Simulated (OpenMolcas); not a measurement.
## Single-point calculation of CHF2 (charge +1)

CHF2, charge +1, computed with CASSCF/STO-3G (OpenMolcas 26.06).

The geometry is that of the parent species in another charge or spin state. The geometry comes from this level: PBE0-D4/def2-TZVP.

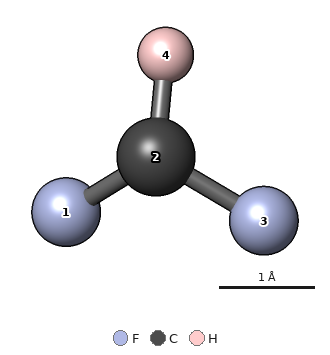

**Figure 1.** The input geometry (ball-and-stick view, seen at a tilt; atoms are numbered from 1 in the order of the input).

Input:
```
>>> EXPORT MOLCAS_PRINT=2
&GATEWAY
BasLib
$CurrDir
Coord
coord.xyz
Basis
STO-3G
Group
NoSym
&SEWARD
&RASSCF
FileOrb
$CurrDir/step1.ScfOrb
Spin
1
Nactel
2 0 0
Inactive
11
Ras2
2
OrbListing
Nothing
```

File coord.xyz:
```
4

F     -1.208200     0.264600    -0.141700
C      0.038600     0.063400     0.244400
F      0.433100    -1.166800    -0.029600
H      0.736500     0.838700    -0.073100
```

Hardware: 1 thread of Arm Neoverse V1, 24 GiB of memory available, shared host.

Command:
```bash
export MOLCAS_MEM=1860
pymolcas step2.inp > step2.log
```

What the program printed:
```
--- Start Module: gateway ---

                                              &GATEWAY

                       available to each process: 1.9 GB of memory, 1 thread

 Basis Set     1 Label: F.STO-3G
 Basis set is read from library:.
 basistype.tbl is not found

 Basis Set     2 Label: C.STO-3G
 Basis set is read from library:.
 basistype.tbl is not found

 Basis Set     3 Label: F.STO-3G
 Basis set is read from library:.
 basistype.tbl is not found

 Basis Set     4 Label: H.STO-3G
 Basis set is read from library:.
 basistype.tbl is not found

++    Symmetry information:
      ---------------------

                    Character Table for C1

                             E
                    a        1  x, y, xy, Rz, z, xz, Ry, yz, Rx, I
--

++    Basis set information:
      ----------------------

      Basis set label: F.STO-3G.........

      Electronic valence basis set:
      ------------------
      Associated Effective Charge   9.000000 au
      Associated Actual Charge      9.000000 au
      Nuclear Model: Point charge

      Shell  nPrim  nBasis  Cartesian Spherical Contaminant
         s       6       2        X
         p       3       1        X

      Basis set label: C.STO-3G.........

      Electronic valence basis set:
      ------------------
      Associated Effective Charge   6.000000 au
      Associated Actual Charge      6.000000 au
      Nuclear Model: Point charge

      Shell  nPrim  nBasis  Cartesian Spherical Contaminant
         s       6       2        X
         p       3       1        X

      Basis set label: F.STO-3G.........

      Electronic valence basis set:
      ------------------
      Associated Effective Charge   9.000000 au
      Associated Actual Charge      9.000000 au
      Nuclear Model: Point charge

      Shell  nPrim  nBasis  Cartesian Spherical Contaminant
         s       6       2        X
         p       3       1        X

      Basis set label: H.STO-3G.........

      Electronic valence basis set:
      ------------------
      Associated Effective Charge   1.000000 au
      Associated Actual Charge      1.000000 au
      Nuclear Model: Point charge

      Shell  nPrim  nBasis  Cartesian Spherical Contaminant
         s       3       1        X
--

++    Molecular structure info:
      -------------------------

                    ************************************************
                    **** Cartesian Coordinates / bohr, angstrom ****
                    ************************************************

     Center  Label                x              y              z                     x              y              z
        1      F1              -2.283167       0.500022      -0.267774             -1.208200       0.264600      -0.141700
        2      C2               0.072943       0.119809       0.461849              0.038600       0.063400       0.244400
        3      F3               0.818440      -2.204932      -0.055936              0.433100      -1.166800      -0.029600
        4      H4               1.391783       1.584913      -0.138139              0.736500       0.838700      -0.073100

                    ***************************************
                    *    InterNuclear Distances / bohr    *
                    ***************************************

               1 F1            2 C2            3 F3            4 H4
    1 F1       0.000000
    2 C2       2.495630        0.000000
    3 F3       4.120876        2.495654        0.000000
    4 H4       3.833935        2.060547        3.833851        0.000000

                    *******************************************
                    *    InterNuclear Distances / angstrom    *
                    *******************************************

               1 F1            2 C2            3 F3            4 H4
    1 F1       0.000000
    2 C2       1.320630        0.000000
    3 F3       2.180674        1.320643        0.000000
    4 H4       2.028831        1.090395        2.028786        0.000000

                    **************************************
                    *    Valence Bond Angles / degree    *
                    **************************************
                          Atom centers                 Phi
                      1 F1       2 C2       3 F3       111.30
                      1 F1       2 C2       4 H4       114.26
                      3 F3       2 C2       4 H4       114.25
--

            Nuclear Potential Energy             70.53826832 au

--- Stop Module: gateway /rc=_RC_ALL_IS_WELL_ ---

--- Start Module: seward ---

                                              &SEWARD

                       available to each process: 1.9 GB of memory, 1 thread

               SEWARD will generate:
                  Multipole Moment integrals up to order  2
                  Kinetic Energy integrals
                  Nuclear Attraction integrals (point charge)
                  One-Electron Hamiltonian integrals
                  Velocity integrals
                  Orbital angular momentum around ( -0.5009  -0.5755  -0.0146 )
                  Velocity quadrupole around ( -0.5009  -0.5755  -0.0146 )
                  Two-Electron Repulsion integrals

                   Integrals are discarded if absolute value <: 1.00E-14
                   Integral cutoff threshold is set to       <: 1.00E-16

            Nuclear Potential Energy             70.53826832 au

      Basis set specifications :
      Symmetry species         a
      Basis functions           16

--- Stop Module: seward /rc=_RC_ALL_IS_WELL_ ---

--- Start Module: rasscf ---

                                              &RASSCF

                       available to each process: 1.9 GB of memory, 1 thread

      Header of the ONEINT file:
      --------------------------

      OrdInt status: non-squared

      Cartesian coordinates in angstrom:
      -----------------------------------------------------
      No.  Label        X            Y            Z
      -----------------------------------------------------
       1   F1        -1.20820000   0.26460000  -0.14170000
       2   C2         0.03860000   0.06340000   0.24440000
       3   F3         0.43310000  -1.16680000  -0.02960000
       4   H4         0.73650000   0.83870000  -0.07310000
      -----------------------------------------------------
      Nuclear repulsion energy =   70.53826832

++    Wave function specifications:
      -----------------------------

      Number of closed shell electrons          22
      Number of electrons in active shells       2
      Max number of holes in RAS1 space          0
      Max nr of electrons in RAS3 space          0
      Number of inactive orbitals               11
      Number of active orbitals                  2
      Number of secondary orbitals               3
      Spin quantum number                      0.0
      State symmetry                             1
--

++    Orbital specifications:
      -----------------------

      Symmetry species                           1
                                                 a
      Frozen orbitals                            0
      Inactive orbitals                         11
      Active orbitals                            2
      RAS1 orbitals                              0
      RAS2 orbitals                              2
      RAS3 orbitals                              0
      Secondary orbitals                         3
      Deleted orbitals                           0
      Number of basis functions                 16
--

++    CI expansion specifications:
      ----------------------------

      Number of CSFs                             3
      Number of spin combinations                3
      Number of determinants                     4
      Number of root(s) required                 1
      Root chosen for geometry opt.              1
      CI root used                               1

      highest root included in the CI            1
      max. size of the explicit Hamiltonian      3
--

++    Optimization specifications:
      ----------------------------

      RASSCF algorithm: Conventional
      Maximum number of macro iterations       200
      Maximum number of SX iterations          100
      Threshold for RASSCF energy            1.000E-08
      Threshold for max MO rotation          1.000E-01
      Threshold for max BLB element          1.000E-04
      Level shift parameter                  5.000E-01
      Make Quasi-Newton update
--

      The MO-coefficients are taken from the file:
      step1.ScfOrb
      Title: SCF orbitals

      Total molecular charge    1.00

      ************************************************************************************************************************
      *                                            Wave function control section                                             *
      ************************************************************************************************************************

                                         RASSCF iterations: Energy and convergence statistics
                                         ----------------------------------------------------

          iter iter root      energy       change     param      element    value   shift minimum  type update hh:mm:ss
 Nr of preliminary CI iterations:   1
        1   1    5    1  -233.71644146    0.00E+00   3.08E-01*   6  12 1 -6.03E-04*  0.00   0.00    SX    NO    0:00:00
        2   1    8    1  -233.71961194   -3.17E-03*  2.64E-01*  12  16 1  7.09E-03*  0.00   0.00    SX    NO    0:00:00
        3   1    9    1  -233.72632450   -6.71E-03*  1.26E-01*  12  16 1  8.28E-03*  0.00   0.00    SX    NO    0:00:00
        4   1    8    1  -233.72888475   -2.56E-03* -5.73E-02   12  16 1  3.51E-03*  0.00   0.00    SX    NO    0:00:00
        5   1    8    1  -233.72950192   -6.17E-04* -4.82E-02   13  16 1 -1.71E-03*  0.00   2.00    LS   YES    0:00:00
        6   1    8    1  -233.72971489   -2.13E-04*  3.80E-02    9  12 1  1.57E-03*  0.00   1.23    QN   YES    0:00:00
        7   1    8    1  -233.72991014   -1.95E-04*  2.19E-01*   9  12 1  1.64E-03*  0.00   2.50    QN   YES    0:00:00
        8   1    8    1  -233.73050698   -5.97E-04*  3.51E-02   12  16 1 -4.23E-03*  0.00   0.87    QN   YES    0:00:00
        9   1    8    1  -233.73068856   -1.82E-04*  4.82E-02   12  16 1 -2.15E-03*  0.00   2.14    QN   YES    0:00:00
       10   1    7    1  -233.73085464   -1.66E-04*  9.94E-03    6  13 1  1.14E-03*  0.00   1.15    QN   YES    0:00:00
       11   1    7    1  -233.73086631   -1.17E-05*  5.28E-03    8  14 1  6.80E-04*  0.00   1.19    QN   YES    0:00:00
       12   1    6    1  -233.73086836   -2.05E-06* -1.53E-03    6  16 1 -2.50E-04*  0.00   1.13    QN   YES    0:00:00
       13   1    6    1  -233.73086875   -3.96E-07* -5.21E-04   12  16 1 -1.37E-04*  0.00   1.25    QN   YES    0:00:00
       14   1    6    1  -233.73086884   -8.81E-08*  1.51E-04    7  16 1 -5.48E-05   0.00   1.13    QN   YES    0:00:00
       15   1    5    1  -233.73086885   -1.25E-08* -9.05E-05    9  13 1  1.52E-05   0.00   1.34    QN   YES    0:00:00
       16   1    4    1  -233.73086885   -1.95E-09   2.22E-05    7  13 1  6.38E-06   0.00   1.09    QN   YES    0:00:00
      Convergence after 16 iterations
       17   1    4    1  -233.73086885   -1.15E-10   2.22E-05    9  16 1 -2.16E-06   0.00   1.09    QN   YES    0:00:00

      ************************************************************************************************************************
                                                      Wave function printout:
                       occupation of active orbitals, and spin coupling of open shells (u,d: Spin up or down)
      ************************************************************************************************************************

      Note: transformation to natural orbitals
      has been made, which may change the order of the CSFs.

      printout of CI-coefficients larger than  0.05 for root  1
      energy=    -233.730869
      conf/sym  11     Coeff  Weight
             1  20   0.99524 0.99051
             3  02  -0.09742 0.00949

      Natural orbitals and occupation numbers for root  1
      sym 1:   1.981019   0.018981

      ************************************************************************************************************************
      *                                                    Final results                                                     *
      ************************************************************************************************************************

++    Final optimization conditions:
      ------------------------------

      Average CI energy                            -233.73086885
      RASSCF energy for state  1                   -233.73086885
      Super-CI energy                                -0.00000000
      RASSCF energy change                           -0.00000000
      Max change in MO coefficients               1.291E-05
      Max non-diagonal density matrix element     2.218E-05
      Maximum BLB matrix element                 -2.156E-06
      (orbital pair   9,  16 in symmetry   1)
      Norm of electronic gradient            4.298E-06
--

      Final state energy(ies):
      ------------------------

::    RASSCF root number  1 Total energy:   -233.73086885
      Von Neumann Entropy (Root   1) =  0.07739

      Mulliken population analysis for root number:  1
      -----------------------------------------------

++    Molecular charges:
      ------------------

      Mulliken charges per centre
      ---------------------------

                F1      C2      F3      H4
      Total    8.9183  5.4217  8.9183  0.7417

      N-E      0.0817  0.5783  0.0817  0.2583

      Total electronic charge=   24.000000

      Total            charge=    1.000000
--

      Expectation values of various properties for root number:  1
      -----------------------------------------------------------

++    Molecular properties:
      ---------------------

      Charge (e):
                      =    1.0000
      Dipole Moment (debye):
      Origin of the operator (angstrom)=   -0.2651   -0.3046   -0.0078
                   X=  1.6690E+00               Y=  1.9821E+00               Z=  8.7207E-01           Total=  2.7340E+00
      Center of Charge (angstrom)
                     X=    0.08240065               Y=    0.10809089               Z=    0.17380993
      Quadrupole Moment (debye*angstrom):
      Origin of the operator (angstrom)=   -0.2651   -0.3046   -0.0078
                  XX= -1.1195E+01              XY=  1.1191E+00              XZ=  2.3846E-02              YY= -1.0881E+01
                  YZ=  7.5291E-02              ZZ= -1.1558E+01
      In traceless form (debye*angstrom)
                  XX=  2.4059E-02              XY=  1.6786E+00              XZ=  3.5768E-02              YY=  4.9594E-01
                  YZ=  1.1294E-01              ZZ= -5.2000E-01
--

      Average orbitals are written to the RASORB file
      Natural orbitals for root   1 are written to the RASORB.1 file
      Spin density orbitals for root   1 are written to the SPDORB.1 file

--- Stop Module: rasscf /rc=_RC_ALL_IS_WELL_ ---

.##################.
.# Happy landing! #.
.##################.

    Timing: Wall=1.58 User=1.21 System=0.36
```

Key numbers:

- outcome: converged
- total energy: −233.730869 hartree
- CASSCF energy: −233.730869 hartree
- basis functions: 16
- wall time: 1.9 s
- peak memory: 0.37 GiB

Notes:

The record of the run, not the program, notes: an active orbital turned away from the chosen space.
